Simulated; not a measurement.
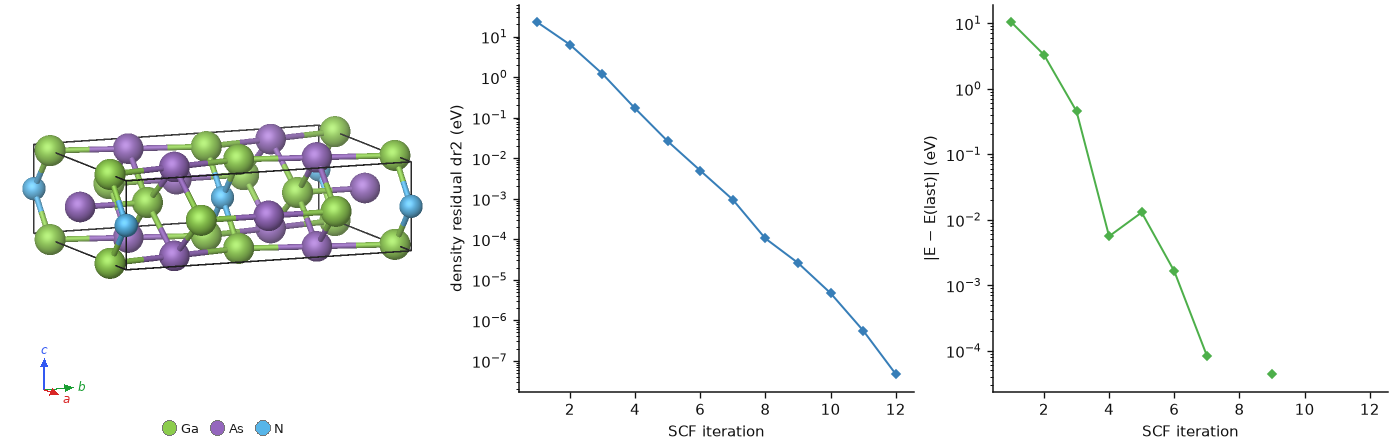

Beside the plot: the structure in its conventional cell.

The plot shows the SCF iterations of a calculation: density residual dr2, distance of the Harris–Foulkes energy from its last value. Energy differences below 3 × 10⁻⁶ eV aren't drawn. The starting density is a sum of atomic densities corrected by a trained network.

Ga4As3N (8 atoms in the cell, total charge +4), run with an electronic-structure code.

```
crystal:
  lattice:
    - [4.2123741155, -5.32649531, 0.0]
    - [4.2123741155, 5.32649531, 0.0]
    - [0.0, 0.0, 3.120374042]
  atoms:
    - { symbol: Ga, position: [0.8246852556, 0.8246852556, 0.0] }
    - { symbol: Ga, position: [0.736540292, 0.263459708, 0.5] }
    - { symbol: Ga, position: [0.263459708, 0.736540292, 0.5] }
    - { symbol: Ga, position: [0.1753147444, 0.1753147444, 0.0] }
    - { symbol: As, position: [0.0, 0.5, 0.0] }
    - { symbol: As, position: [0.5, 0.5, 0.5] }
    - { symbol: As, position: [0.5, 0.0, 0.0] }
    - { symbol: "N", position: [0.0, 0.0, 0.5] }
basis:
  ecutwfc: 420
kpoints:
  mp_grid: { grid: [6, 6, 12] }
hamiltonian:
  xc: pbe
scf:
  occupations: { method: gaussian, width: 0.1 }
  max_iter: 75
output:
  forces: true
  eigenvalues: true
  stress: true
total_charge: 4
```

Run as:
```bash
dft run input.yaml --threads 1 --pin off --max-ram 2560MiB --backend cpu --events-out ev --progress --plain --runs-dir out
```

> Did the calculation converge?

The run converged; it took 12 iterations. The residual falls at every step.

> Is anything amiss with this input?

The input holds a fault (a charge that the system can't hold). The SCF closed all the same, which doesn't make the results meaningful for the real system.

Run time: the run behind this (8 atoms in its input) needed 44 s of wall time on one thread of Intel Xeon Platinum 8488C (Sapphire Rapids), with a peak memory of 0.82 GiB. The host was shared, and the program was a development build.
